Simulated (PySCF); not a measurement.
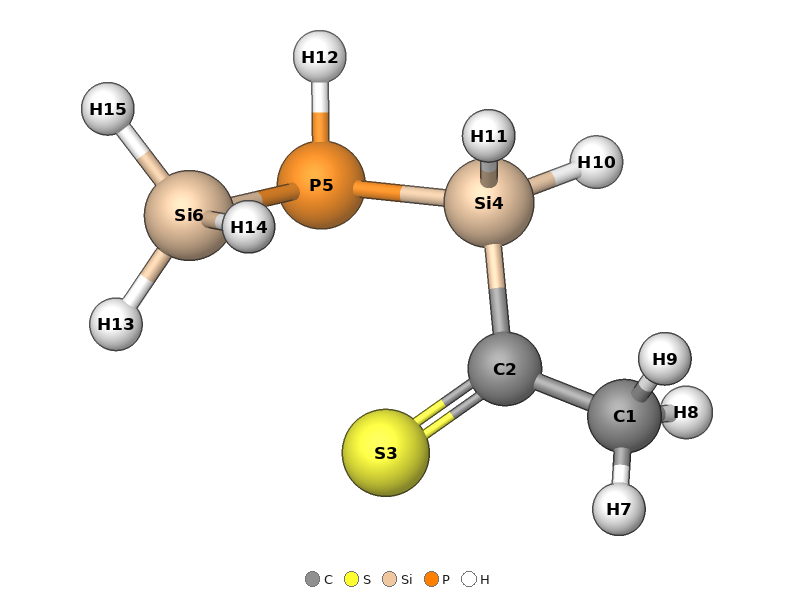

The geometry was computed by an optimisation with PBE0-D3(BJ)/def2-SVP. No frequency run is at hand to confirm it as a minimum. Level of theory: delta-SCF UKS SCAN, pcX-2 on the ionised atom, pcseg-1 elsewhere, spin-free X2C (PySCF 2.14.0).

Give the core-electron binding energies (to vacuum; p and d levels without spin–orbit splitting) of C1 1s, C2 1s, S3 1s, S3 2p, Si4 1s, Si4 2p, P5 1s, P5 2p, Si6 1s, Si6 2p.

```tsv
atom	level	binding energy (eV)
C1	1s	291.2
C2	1s	291.5
S3	1s	2476.5
S3	2p	169.1
Si4	1s	1846.5
Si4	2p	106.9
P5	1s	2149.3
P5	2p	136.1
Si6	1s	1846.3
Si6	2p	106.7
```

Timing: the PySCF run behind this (15 atoms in its input) took 98 s (wall time) on one thread of Arm Neoverse V1, with a peak memory of 0.78 GiB. The host was shared with other jobs, which can slow a run.
